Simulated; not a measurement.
**OsW2: a trial structure relaxed**

Where does OsW2 go from the start given, cubic Laves (C15) type (Fd-3m, No. 227)?

Method: DFT PBE, scalar-relativistic, plane waves, PAW.

**1. The starting structure**

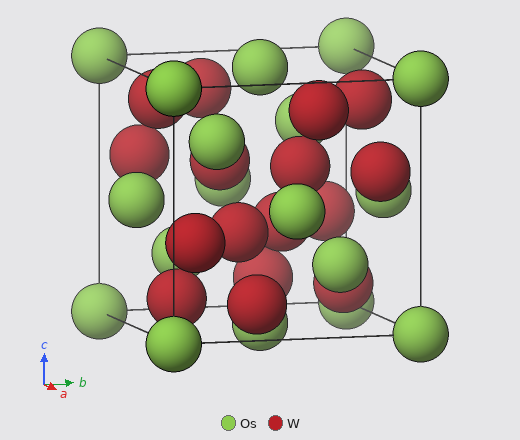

The starting structure, seen slightly off an axis (osmium green, tungsten red). Atoms on the faces are drawn again on the opposite ones. The cell drawn here is the conventional one.

Coordinates:

```
CELL_PARAMETERS angstrom
0.00000 3.57619 3.57619
3.57619 0.00000 3.57619
3.57619 3.57619 0.00000
ATOMIC_POSITIONS crystal
Os 0.00000 0.00000 0.00000
Os 0.25000 0.25000 0.25000
W 0.62500 0.62500 0.62500
W 0.12500 0.62500 0.62500
W 0.62500 0.62500 0.12500
W 0.62500 0.12500 0.62500
```

**2. A first look at the start**

input.yaml reads:

```yaml
crystal:
  lattice:
    - [0.0, 3.5761884718, 3.5761884718]
    - [3.5761884718, 0.0, 3.5761884718]
    - [3.5761884718, 3.5761884718, 0.0]
  atoms:
    - { symbol: Os, position: [0.0, 0.0, 0.0] }
    - { symbol: Os, position: [0.25, 0.25, 0.25] }
    - { symbol: W, position: [0.625, 0.625, 0.625] }
    - { symbol: W, position: [0.125, 0.625, 0.625] }
    - { symbol: W, position: [0.625, 0.625, 0.125] }
    - { symbol: W, position: [0.625, 0.125, 0.625] }
basis:
  ecutwfc: 420
kpoints:
  mp_grid: { grid: [4, 4, 4] }
hamiltonian:
  xc: pbe
scf:
  occupations: { method: gaussian, width: 0.1 }
  lower_state_search: "off"
output:
  forces: true
  stress: true
  eigenvalues: true
```

Launch:

```bash
> dft run input.yaml --threads 1 --pin off --max-ram 2560MiB --backend cpu --events-out ev --progress --plain --runs-dir out
```

What it wrote (excerpt; [...] marks lines left out):

```text
[...]
SCF converged after 6 iterations
Free energy (F): -64305.038827 eV
[...]
E sigma→0 (E₀):  -64305.029136 eV
Entropy (-TS):   -0.019383 eV (-3.231 meV/atom)
Fermi energy:    23.452259 eV
[...]
--- Forces (eV/Å), atoms counted from 1 ---
  atom   1  Os    -0.00000000    -0.00000000     0.00000000
  atom   2  Os    -0.00000000     0.00000000    -0.00000000
  atom   3  W      0.00000000    -0.00000000    -0.00000000
  atom   4  W      0.00000000    -0.00000000    -0.00000000
  atom   5  W      0.00000000     0.00000000    -0.00000000
  atom   6  W      0.00000000    -0.00000000    -0.00000000
[...]
--- Stress (GPa, compression-positive) ---
       17.938581       0.000000       0.000000
        0.000000      17.938581      -0.000000
        0.000000      -0.000000      17.938581
  P = ⅓ Tr σ = 17.9386 GPa (179.386 kbar)
--- Band table (eV; the first three rows and the last of 8) ---
[...]
```

It took 2 s on 1 thread of Intel Xeon 6975P-C (Granite Rapids), shared host; peak memory 0.42 GiB.

The probe gives pressure 17.9 GPa, largest force 0.00 eV/Å, gap on this mesh none (metal). Stress or forces are large, so a loose relaxation on a coarse mesh comes first.

**3. Coarse relaxation**

Edit input.yaml of step 2 so:

```diff
@@ -25 +25,6 @@
   eigenvalues: true
+relax:
+  adjacent_minimum: "off"
+  f_tol: 0.04
+  max_steps: 70
+  cell: { stress_tol: 0.4 }
```

Launch:

```bash
> dft run input.yaml --threads 1 --pin off --max-ram 2560MiB --backend cpu --events-out ev --progress --plain --runs-dir out
```

What it wrote:

```text
Warning: RAYON_NUM_THREADS=1 ignored (pool sized by the plan → 1); use --threads N
Engine: dft, x86_64-unknown-linux-gnu
Pseudopotentials: kind: paw
Pseudopotential: Os, paw, valence charge 16, recommended cutoff 420 eV (normal), Os.paw
Pseudopotential: W, paw, valence charge 14, recommended cutoff 420 eV (normal), W.paw
Functional definition: PBE
  parameter kappa = 0.804
  parameter beta = 0.06672455060314922
  exchange = pbe_x(kappa = kappa, mu = beta*pi^2/3)
  correlation = pbe_c(beta = beta)
Crystal: 6 atoms, lattice volume = 91.473 Å³
Basis set: ecut = 420 eV, 1807 PW (Γ), exchange–correlation on 72×72×72 points (8 copies of the dense FFT grid, shifted against one another)
Bands: 53, of which v1, the nominal top of the filled ones, is band 44 counted from 1 (43 counted from 0)
Symmetry: 48 space group operations
Space group: Fd-3m (ITA 227), of the structure as read, at distance tolerance 4.5e-5 Å
k-points: 8 of 64
Non-local potential: Os, projectors of the file, l = 0: 3, l = 1: 2, l = 2: 2, l = 3: 1
Non-local potential: W, projectors of the file, l = 0: 3, l = 1: 2, l = 2: 2, l = 3: 1
PAW form: soft (Blöchl's): semilocal exchange-correlation on the pseudo side does not see the compensation charge
PAW one-centre angular grid: Os, 590 points (default); XC on 64 Gauss nodes
PAW one-centre angular grid: W, 590 points (default); XC on 64 Gauss nodes
Initial density: superposition of atomic densities (neutral atoms: chi_scale 0, normalization atom), corrected by the library's trained network
Initial wavefunctions: pseudopotential atomic-orbital guess
Functional: x = pbe(κ = 0.804, μ = 0.2195149727645171), c = pbe(β = 0.06672455060314922)
SCF iter   1: F=—  HF=-64305.041538 eV  |F-HF|=—  |Δ(HF+E_count)|=         —  Δρ=8.00e-3  dr2=3.59e-2  ethr=1.77e-3  ⟨swp⟩=5.1  Hψ=1399  notcnv=0
preconditioner: auto → Resta (q_TF=auto, 2.711 Å⁻¹)  ε∞=21.2  [insulator: Δε(μ)=0.125 eV  Ē_g=5.467 eV  σ=0.100 eV  W_gap=0.60  n_scr=26 (ndim 8)  ℏωp=24.6 eV  f_vac=0.000  D(μ)=4.33/eV (n_scr^D=50)  ε∞_Penn≈21.2]
SCF iter   2: F=—  HF=-64305.040128 eV  |F-HF|=—  |Δ(HF+E_count)|=   1.41e-3  Δρ=4.58e-3  dr2=1.33e-2  ethr=4.09e-5  ⟨swp⟩=1.8  Hψ=510  notcnv=0
SCF iter   3: F=—  HF=-64305.038836 eV  |F-HF|=—  |Δ(HF+E_count)|=   1.29e-3  Δρ=4.40e-4  dr2=1.01e-4  ethr=1.51e-5  ⟨swp⟩=1.9  Hψ=431  notcnv=0
SCF iter   4: F=—  HF=-64305.038831 eV  |F-HF|=—  |Δ(HF+E_count)|=   5.25e-6  Δρ=1.14e-4  dr2=2.15e-5  ethr=1.14e-7  ⟨swp⟩=2.0  Hψ=681  notcnv=0
SCF iter   5: F=—  HF=-64305.038827 eV  |F-HF|=—  |Δ(HF+E_count)|=   3.56e-6  Δρ=2.10e-5  dr2=4.11e-7  ethr=2.44e-8  ⟨swp⟩=1.9  Hψ=451  notcnv=0
SCF iter   6: F=-64305.038827 eV  HF=-64305.038827 eV  |F-HF|=4.69e-9  |Δ(HF+E_count)|=   1.29e-8  Δρ=3.10e-6  dr2=9.04e-9  ethr=1.14e-10  ⟨swp⟩=9.1  Hψ=1575  notcnv=0
SCF 1 converged in 6 iterations: F = -64305.038827 eV  dr2 = 9.04e-9
relax step   1: F+E_penalty+E_count = -64305.03882713 eV  Δ(F+E_penalty+E_count) = +0.000e0 eV  max|allowed force component| = 1.735e-18 eV/Å  Δτ_max = 0.0000 Å  P = +17.939 GPa  Ω = 91.473 Å³  (6 SCF iters, dr2 threshold 1.00e-7 eV, accepted)
Crystal: 6 atoms, lattice volume = 105.513 Å³
Basis set: ecut = 420 eV, 2085 PW (Γ), exchange–correlation on 72×72×72 points (8 copies of the dense FFT grid, shifted against one another)
Initial density: handed on by an earlier stage of this run
Initial wavefunctions: those handed on with the density
iter 1 solved again at ethr=2.00e-3 eV; its pass at ethr=3.10e-3 eV (dr2=1.76e0 eV) is discarded
SCF iter   1: F=—  HF=-64304.862543 eV  |F-HF|=—  |Δ(HF+E_count)|=         —  Δρ=2.36e-2  dr2=1.75e0  ethr=2.00e-3  ⟨swp⟩=1.0  Hψ=1982  notcnv=0
preconditioner: auto → Resta (q_TF=auto, 2.647 Å⁻¹)  ε∞=25.1  [insulator: Δε(μ)=0.201 eV  Ē_g=4.661 eV  σ=0.100 eV  W_gap=0.64  n_scr=26 (ndim 8)  ℏωp=22.9 eV  f_vac=0.000  D(μ)=4.18/eV (n_scr^D=26)  ε∞_Penn≈25.1]
SCF iter   2: F=—  HF=-64304.736264 eV  |F-HF|=—  |Δ(HF+E_count)|=   1.26e-1  Δρ=1.11e-2  dr2=4.17e-1  ethr=1.99e-3  ⟨swp⟩=1.0  Hψ=424  notcnv=0
SCF iter   3: F=—  HF=-64304.692302 eV  |F-HF|=—  |Δ(HF+E_count)|=   4.40e-2  Δρ=1.36e-3  dr2=3.30e-3  ethr=4.74e-4  ⟨swp⟩=1.9  Hψ=453  notcnv=0
SCF iter   4: F=—  HF=-64304.691238 eV  |F-HF|=—  |Δ(HF+E_count)|=   1.06e-3  Δρ=2.84e-4  dr2=2.19e-4  ethr=3.75e-6  ⟨swp⟩=2.0  Hψ=638  notcnv=0  defer=1
SCF iter   5: F=—  HF=-64304.691194 eV  |F-HF|=—  |Δ(HF+E_count)|=   4.40e-5  Δρ=6.81e-5  dr2=6.76e-6  ethr=2.49e-7  ⟨swp⟩=2.1  Hψ=567  notcnv=0  defer=1
SCF iter   6: F=-64304.691194 eV  HF=-64304.691194 eV  |F-HF|=2.29e-8  |Δ(HF+E_count)|=   4.36e-7  Δρ=9.00e-6  dr2=7.72e-8  ethr=6.82e-10  ⟨swp⟩=8.2  Hψ=1691  notcnv=0
SCF 2 converged in 6 iterations: F = -64304.691194 eV  dr2 = 7.72e-8
relax step   2: F+E_penalty+E_count = -64304.69119393 eV  Δ(F+E_penalty+E_count) = +3.476e-1 eV  max|allowed force component| = 3.614e-18 eV/Å  Δτ_max = 0.0000 Å  P = -20.710 GPa  Ω = 105.513 Å³  energy of the carried Pulay correction = -6.989e-3 eV  (6 SCF iters, dr2 threshold 6.00e-7 eV, rejected (line search))
Crystal: 6 atoms, lattice volume = 97.494 Å³
Basis set: ecut = 420 eV, 1917 PW (Γ), exchange–correlation on 72×72×72 points (8 copies of the dense FFT grid, shifted against one another)
iter 1 solved again at ethr=4.93e-4 eV; its pass at ethr=3.10e-3 eV (dr2=4.34e-1 eV) is discarded
SCF iter   1: F=—  HF=-64305.347149 eV  |F-HF|=—  |Δ(HF+E_count)|=         —  Δρ=1.25e-2  dr2=4.35e-1  ethr=4.93e-4  ⟨swp⟩=1.0  Hψ=1731  notcnv=0
preconditioner: auto → Kerker (q_TF=auto, 2.682 Å⁻¹)  [metal: Δε(μ)=0.036 eV  Ē_g=5.070 eV  σ=0.100 eV  W_gap=0.20  n_scr=26 (ndim 8)  ℏωp=23.8 eV  f_vac=0.000  D(μ)=6.67/eV (n_scr^D=64)]
SCF iter   2: F=—  HF=-64305.318657 eV  |F-HF|=—  |Δ(HF+E_count)|=   2.85e-2  Δρ=6.20e-3  dr2=1.16e-1  ethr=4.93e-4  ⟨swp⟩=1.0  Hψ=424  notcnv=0
SCF iter   3: F=—  HF=-64305.307136 eV  |F-HF|=—  |Δ(HF+E_count)|=   1.15e-2  Δρ=8.16e-4  dr2=1.89e-3  ethr=1.31e-4  ⟨swp⟩=1.6  Hψ=435  notcnv=0
SCF iter   4: F=—  HF=-64305.306773 eV  |F-HF|=—  |Δ(HF+E_count)|=   3.63e-4  Δρ=1.45e-4  dr2=1.98e-5  ethr=2.15e-6  ⟨swp⟩=2.0  Hψ=583  notcnv=0
SCF iter   5: F=—  HF=-64305.306794 eV  |F-HF|=—  |Δ(HF+E_count)|=   2.13e-5  Δρ=2.46e-5  dr2=5.59e-7  ethr=2.25e-8  ⟨swp⟩=2.4  Hψ=644  notcnv=0
SCF iter   6: F=—  HF=-64305.306798 eV  |F-HF|=—  |Δ(HF+E_count)|=   3.83e-6  Δρ=4.00e-6  dr2=1.58e-8  ethr=6.35e-10  ⟨swp⟩=2.1  Hψ=616  notcnv=0
SCF iter   7: F=-64305.306798 eV  HF=-64305.306798 eV  |F-HF|=4.37e-11  |Δ(HF+E_count)|=  9.68e-10  Δρ=6.19e-7  dr2=3.04e-10  ethr=4.36e-12  ⟨swp⟩=5.5  Hψ=1517  notcnv=0
SCF 3 converged in 7 iterations: F = -64305.306798 eV  dr2 = 3.04e-10
relax step   3: F+E_penalty+E_count = -64305.30679826 eV  Δ(F+E_penalty+E_count) = -2.680e-1 eV  max|allowed force component| = 2.915e-18 eV/Å  Δτ_max = 0.0000 Å  P = -2.371 GPa  Ω = 97.494 Å³  energy of the carried Pulay correction = -3.124e-3 eV  (7 SCF iters, accepted)
Crystal: 6 atoms, lattice volume = 96.751 Å³
iter 1 solved again at ethr=5.27e-6 eV; its pass at ethr=3.10e-3 eV (dr2=4.64e-3 eV) is discarded
SCF iter   1: F=—  HF=-64305.313638 eV  |F-HF|=—  |Δ(HF+E_count)|=         —  Δρ=1.25e-3  dr2=4.33e-3  ethr=5.27e-6  ⟨swp⟩=2.8  Hψ=1688  notcnv=0
preconditioner: auto → Kerker (q_TF=auto, 2.686 Å⁻¹)  [metal: Δε(μ)=0.079 eV  Ē_g=5.123 eV  σ=0.100 eV  W_gap=0.42  n_scr=26 (ndim 8)  ℏωp=23.9 eV  f_vac=0.000  D(μ)=5.23/eV (n_scr^D=58)]
SCF iter   2: F=—  HF=-64305.313342 eV  |F-HF|=—  |Δ(HF+E_count)|=   2.96e-4  Δρ=6.25e-4  dr2=1.18e-3  ethr=4.92e-6  ⟨swp⟩=1.0  Hψ=424  notcnv=0
SCF iter   3: F=—  HF=-64305.313224 eV  |F-HF|=—  |Δ(HF+E_count)|=   1.18e-4  Δρ=8.13e-5  dr2=1.80e-5  ethr=1.34e-6  ⟨swp⟩=1.6  Hψ=435  notcnv=0
SCF iter   4: F=—  HF=-64305.313213 eV  |F-HF|=—  |Δ(HF+E_count)|=   1.08e-5  Δρ=1.35e-5  dr2=1.32e-7  ethr=2.05e-8  ⟨swp⟩=2.0  Hψ=579  notcnv=0
iter 5 did not close the SCF: its close was put off for the readings that it lacked (scf_convergence_deferred on its scf_iter line)
SCF iter   5: F=-64305.313213 eV  HF=-64305.313213 eV  |F-HF|=1.18e-9  |Δ(HF+E_count)|=   1.47e-8  Δρ=2.38e-6  dr2=4.47e-9  ethr=1.50e-10  ⟨swp⟩=2.0  Hψ=659  notcnv=0
SCF iter   6: F=-64305.313213 eV  HF=-64305.313213 eV  |F-HF|=0.00e0  |Δ(HF+E_count)|=  4.37e-10  Δρ=4.06e-7  dr2=1.08e-10  ethr=5.08e-12  ⟨swp⟩=1.1  Hψ=1061  notcnv=0
SCF 4 converged in 6 iterations: F = -64305.313213 eV  dr2 = 1.08e-10
relax step   4: F+E_penalty+E_count = -64305.31321328 eV  Δ(F+E_penalty+E_count) = -6.415e-3 eV  max|allowed force component| = 9.252e-18 eV/Å  Δτ_max = 0.0000 Å  P = -0.218 GPa  Ω = 96.751 Å³  energy of the carried Pulay correction = -2.749e-3 eV  (6 SCF iters, dr2 threshold 6.00e-7 eV, accepted)
Initial wavefunctions: pseudopotential atomic-orbital guess (no wavefunctions were taken with the density)
iter 1 solved again at ethr=2.05e-7 eV; its pass at ethr=3.10e-3 eV (dr2=1.80e-4 eV) is discarded
SCF iter   1: F=—  HF=-64305.315520 eV  |F-HF|=—  |Δ(HF+E_count)|=         —  Δρ=3.65e-4  dr2=5.66e-6  ethr=2.05e-7  ⟨swp⟩=3.5  Hψ=2316  notcnv=0
preconditioner: auto → Kerker (q_TF=auto, 2.686 Å⁻¹)  [metal: Δε(μ)=0.078 eV  Ē_g=5.124 eV  σ=0.100 eV  W_gap=0.41  n_scr=26 (ndim 8)  ℏωp=23.9 eV  f_vac=0.000  D(μ)=5.07/eV (n_scr^D=58)]
SCF iter   2: F=—  HF=-64305.315657 eV  |F-HF|=—  |Δ(HF+E_count)|=   1.37e-4  Δρ=1.87e-4  dr2=1.54e-6  ethr=6.43e-9  ⟨swp⟩=1.9  Hψ=548  notcnv=0
iter 3 did not close the SCF: its close was put off for the readings that it lacked (scf_convergence_deferred on its scf_iter line)
SCF iter   3: F=-64305.315706 eV  HF=-64305.315706 eV  |F-HF|=3.10e-9  |Δ(HF+E_count)|=   4.91e-5  Δρ=3.59e-6  dr2=2.87e-9  ethr=1.75e-9  ⟨swp⟩=2.1  Hψ=770  notcnv=0
iter 4 did not close the SCF: its close was put off for the readings that it lacked (scf_convergence_deferred on its scf_iter line)
SCF iter   4: F=-64305.315706 eV  HF=-64305.315706 eV  |F-HF|=2.91e-11  |Δ(HF+E_count)|=   3.53e-9  Δρ=5.96e-7  dr2=1.71e-10  ethr=3.26e-12  ⟨swp⟩=2.1  Hψ=595  notcnv=0
iter 5 did not close the SCF: its close was put off for the readings that it lacked (scf_convergence_deferred on its scf_iter line)
SCF iter   5: F=-64305.315706 eV  HF=-64305.315706 eV  |F-HF|=1.46e-11  |Δ(HF+E_count)|=  5.09e-11  Δρ=1.19e-7  dr2=9.97e-12  ethr=1.00e-12  ⟨swp⟩=1.0  Hψ=424  notcnv=0
SCF iter   6: F=-64305.315706 eV  HF=-64305.315706 eV  |F-HF|=2.18e-11  |Δ(HF+E_count)|=  7.28e-12  Δρ=1.74e-8  dr2=1.24e-13  ethr=1.00e-12  ⟨swp⟩=1.2  Hψ=889  notcnv=0
SCF 5 converged in 6 iterations: F = -64305.315706 eV  dr2 = 1.24e-13
relax step   5: F+E_penalty+E_count = -64305.31570590 eV  Δ(F+E_penalty+E_count) = -2.493e-3 eV  max|allowed force component| = 2.120e-18 eV/Å  Δτ_max = 0.0000 Å  P = -0.232 GPa  Ω = 96.751 Å³  stress off target by 2.32e-1 GPa  SCF on the basis re-selected at this cell (its energy is not comparable with the rows above)  (6 SCF iters)
basis re-selected at this cell: Δ(F+E_penalty+E_count) = -2.493e-3 eV, ΔP = -0.013 GPa vs the last step (what re-selecting the basis moved, of the pressure what is left beyond the Pulay correction that the steps carried, after the strain that the cell walked since its last selection, with what the two solves' SCF thresholds leave and, on support functions, any second-order correction that the steps lacked; it is no measure of the basis error at this ecutwfc). This SCF's stress stands 2.32e-1 GPa from its target on what of the cell is left free (relax.cell.stress_tol is 4.00e-1 GPa) and its largest allowed force component is 2.12e-18 eV/Å (relax.f_tol is 4.00e-2 eV/Å): within both
SCF converged after 6 iterations
Free energy (F): -64305.315706 eV
Harris-Foulkes:  -64305.315706 eV  (|F-HF|=2.18e-11)
Internal energy: -64305.290379 eV  (E = F + TS)
E sigma→0 (E₀):  -64305.303042 eV
Entropy (-TS):   -0.025327 eV (-4.221 meV/atom)
Fermi energy:    21.972918 eV
--- Per-component energies (eV) ---
  E_band       = -597.776994
  E_kinetic    = 2926.126590
  E_local      = -4466.868599  (includes V_loc(G=0)·N_el)
  E_nonlocal   = -0.025952
  E_hartree    = 1691.372683
  E_xc         = -1599.386938
  E_vxc        = -1520.802471  (∫ρ·V_xc dr)
  E_paw        = -52273.930955  (= ΣΔE_a)
  E_vpaw       = -918.951572  (= ΣTr[D̂ρ^β])
  E_aug_tail   = -0.000361  (compensation charges beyond the density's cutoff)
  E_ewald      = -10582.576847
  E_smearing   = -0.025327  (= −TS)
  E_closure    = 0.000000  (closes the sum)
  Σ components = -64305.315706   (vs F -64305.315706, Δ=0.00e0)
--- Forces (eV/Å), atoms counted from 1 ---
  atom   1  Os    -0.00000000    -0.00000000     0.00000000
  atom   2  Os     0.00000000    -0.00000000     0.00000000
  atom   3  W     -0.00000000     0.00000000     0.00000000
  atom   4  W     -0.00000000     0.00000000    -0.00000000
  atom   5  W     -0.00000000    -0.00000000     0.00000000
  atom   6  W     -0.00000000     0.00000000    -0.00000000
  max |Σ_I F_I| component: 1.73e-18 eV/Å
--- Stress (GPa, compression-positive) ---
       -0.231540       0.000000       0.000000
        0.000000      -0.231540       0.000000
        0.000000       0.000000      -0.231540
  P = ⅓ Tr σ = -0.2315 GPa (-2.315 kbar)
--- Band table (eV; the first three rows and the last of 8) ---
  k-point 0: bands = ["-64.0868", "-64.0797", "-52.1082", "-51.8556", "-51.8556", "-51.8556", "-23.4885", "-23.4885", "-23.4885", "-23.4327", "-23.4327", "-23.4327", "-17.8984", "-16.8705", "-16.8705", "-16.8705", "-16.5617", "-16.5617", "-15.7244", "-15.7244", "-15.7244", "-15.4018", "-15.4018", "-15.4018", "12.4648", "14.5974", "16.3232", "16.3232", "16.3232", "17.6490", "17.6490", "17.6490", "18.4587", "18.4587", "18.9382", "18.9382", "19.8948", "19.8948", "19.8948", "20.8425", "20.8425", "20.8425", "21.2780", "21.2780", "23.6459", "24.3282", "24.3282", "24.3282", "25.0209", "25.0209", "25.0209", "25.8903", "25.8903"]
  k-point 1: bands = ["-64.0861", "-64.0804", "-52.0822", "-51.8825", "-51.8556", "-51.8556", "-23.4925", "-23.4925", "-23.4877", "-23.4319", "-23.4289", "-23.4289", "-17.7074", "-16.8017", "-16.7897", "-16.7897", "-16.4970", "-16.4970", "-15.8560", "-15.8560", "-15.7277", "-15.7242", "-15.4355", "-15.4355", "13.2706", "15.1432", "16.6300", "16.6658", "16.6658", "16.8576", "17.8381", "17.8381", "18.7478", "18.7478", "19.1130", "19.1130", "19.3660", "19.8461", "19.8461", "20.8682", "20.8682", "20.9254", "21.1202", "21.1202", "22.7855", "24.1594", "24.2322", "24.2322", "24.3268", "24.3268", "24.5017", "25.2284", "25.2284"]
  k-point 2: bands = ["-64.0850", "-64.0815", "-52.0460", "-51.9197", "-51.8556", "-51.8556", "-23.4962", "-23.4962", "-23.4836", "-23.4345", "-23.4255", "-23.4255", "-17.4941", "-16.7284", "-16.7284", "-16.4412", "-16.3667", "-16.2456", "-16.2456", "-16.1679", "-16.1679", "-15.7241", "-15.4562", "-15.4562", "14.6625", "15.4815", "15.8321", "17.0273", "17.0273", "17.3576", "18.2485", "18.2485", "18.7790", "18.7790", "19.1685", "19.1685", "19.3175", "19.9789", "19.9789", "20.4005", "20.5651", "20.5651", "21.2427", "22.0302", "22.0302", "22.6881", "22.6881", "22.7837", "24.0031", "24.3798", "24.3798", "24.8529", "24.8529"]
  k-point 7: bands = ["-64.0833", "-64.0833", "-51.9832", "-51.9832", "-51.8556", "-51.8556", "-23.5002", "-23.5002", "-23.4607", "-23.4607", "-23.4195", "-23.4195", "-17.0197", "-17.0197", "-16.5851", "-16.5851", "-16.2728", "-16.2728", "-16.2504", "-16.2504", "-15.9045", "-15.9045", "-15.6136", "-15.6136", "16.1885", "16.1885", "16.2581", "16.2581", "17.9021", "17.9021", "18.0075", "18.0075", "18.6014", "18.6014", "18.7536", "18.7536", "19.5660", "19.5660", "19.7050", "19.7050", "20.5371", "20.5371", "21.9174", "21.9174", "21.9954", "21.9954", "22.7140", "22.7140", "23.3894", "23.3894", "24.3846", "24.3846", "25.1591"]
--- Relaxed structure (4 steps of the walk, 3 accepted, 1 SCFs on fresh bases) ---
  F+E_penalty+E_count = -64305.31570590 eV   max|allowed force component| = 2.120e-18 eV/Å   (the final SCF, on the basis selected at the relaxed cell)
  cell:  # Å, volume = 96.7505 Å³
    - [-4.9839107696759994e-34, 3.6436877169809327, 3.6436877169809327]
    - [3.6436877169809327, -1.2101508578127022e-34, 3.6436877169809327]
    - [3.6436877169809327, 3.6436877169809327, -1.0986895945931115e-34]
  atoms:
    - { symbol: Os, position: [-3.331560512526399e-36, 4.114597756426486e-36, -7.297147450151005e-37] }
    - { symbol: Os, position: [0.25, 0.25, 0.25] }
    - { symbol: W, position: [0.6250000000000002, 0.6250000000000002, 0.6250000000000002] }
    - { symbol: W, position: [0.1250000000000001, 0.6250000000000002, 0.6250000000000002] }
    - { symbol: W, position: [0.6250000000000002, 0.6250000000000002, 0.1250000000000001] }
    - { symbol: W, position: [0.6250000000000002, 0.1250000000000001, 0.6250000000000002] }
```

Wall time 7.7 s (1 thread of Intel Xeon 6975P-C (Granite Rapids), shared host); peak memory 0.44 GiB.

Step by step:

| step | E - E(step 1) (eV/cell) | largest force component (eV/Å) | pressure (GPa) | volume (Å³) |
| --- | --- | --- | --- | --- |
| 1 | 0.0000 | 0.0000 | 17.94 | 91.47 |
| 2 | 0.3476 | 0.0000 | -20.71 | 105.51 |
| 3 | -0.2680 | 0.0000 | -2.37 | 97.49 |
| 4 | -0.2744 | 0.0000 | -0.22 | 96.75 |
| 5 | -0.2769 | 0.0000 | -0.23 | 96.75 |

Step 1 is the start. Step 5 repeats the geometry before it on a plane-wave basis chosen anew for that cell, so its energy need not be comparable with the rows above. Step 2 was tried and not accepted.

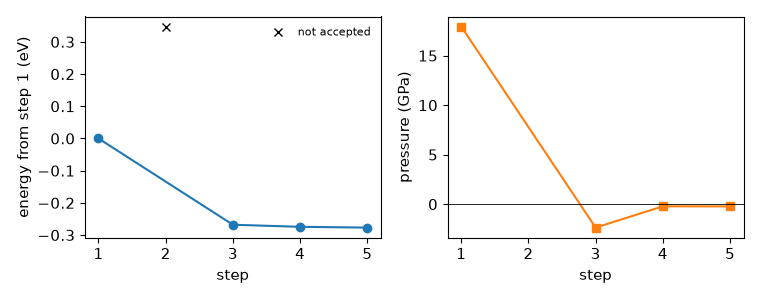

Energy and pressure along the relaxation.

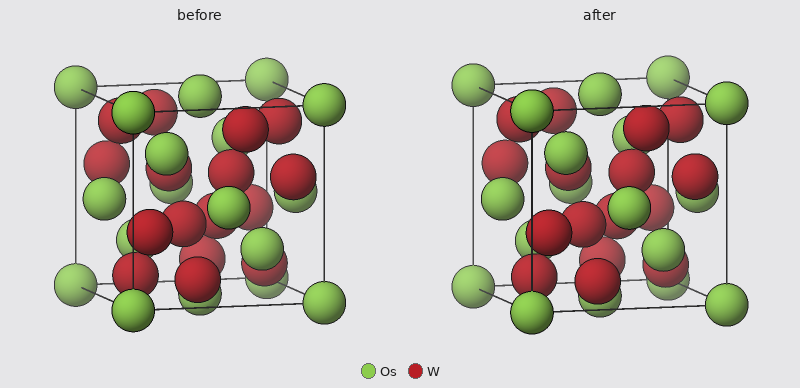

Before and after, at one scale.

Lengths and angles in the start's conventional setting:

|  | before | after | change |
| --- | --- | --- | --- |
| a (Å) | 7.152 | 7.287 | +1.9 % |
| b (Å) | 7.152 | 7.287 | +1.9 % |
| c (Å) | 7.152 | 7.287 | +1.9 % |
| volume (Å³/atom) | 15.25 | 16.13 | +5.8 % |
| shortest distance (Å) | 2.529 | 2.576 | +1.9 % |
| space group (0.01 Å) | Fd-3m | Fd-3m | same |

The run keeps the 48 symmetry operations of the start, so it could not have lowered the symmetry.

[end of part 1 of 2]
